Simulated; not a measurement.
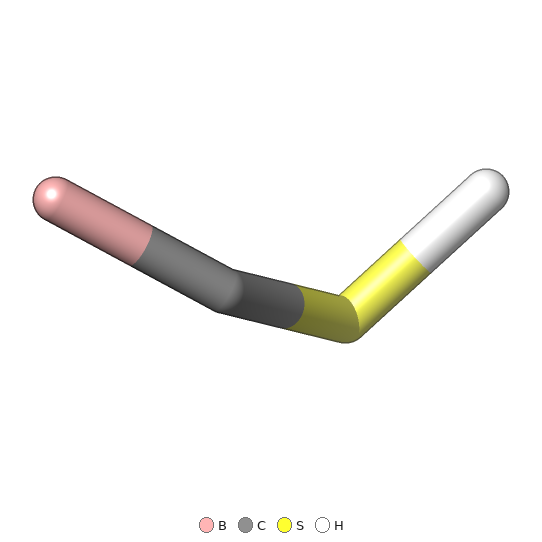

The computed structure is the end point of a PBE-D4/def2-SVP optimisation. No frequency run is at hand to confirm it as a minimum. Properties computed with RKS PBE-D4/def2-SVP.

**Estimate the dipole moment.**

2.89 D.

Time and hardware: the run behind this (4 atoms in its input) took 6.5 s (wall time) on 2 threads of Arm Neoverse V1. The host was shared, so the time is rough. The program was a development build.
